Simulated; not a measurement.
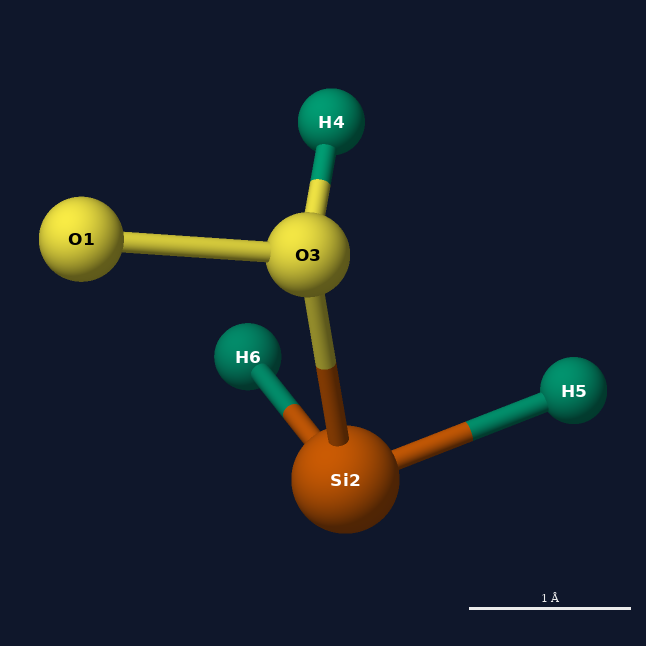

Atoms carry their numbers in the input. State: charge −1, singlet. Computed geometry: PBE0-D4/def2-TZVPD optimisation. No frequency run is at hand to confirm it as a minimum.

What are the angles O3–Si2–H5, O3–Si2–H6, H5–Si2–H6, O1–O3–Si2, O1–O3–H4, Si2–O3–H4?

| angle | degrees |
| --- | --- |
| O3–Si2–H5 | 88.4 |
| O3–Si2–H6 | 94.2 |
| H5–Si2–H6 | 91.9 |
| O1–O3–Si2 | 110.4 |
| O1–O3–H4 | 102.9 |
| Si2–O3–H4 | 108.6 |

Run time: the PBE0-D4/def2-TZVPD run behind this (6 atoms in its input) took 17 s (wall time) on 2 threads of Arm Neoverse V2. The host was shared, so the time is rough. The program was a development build.
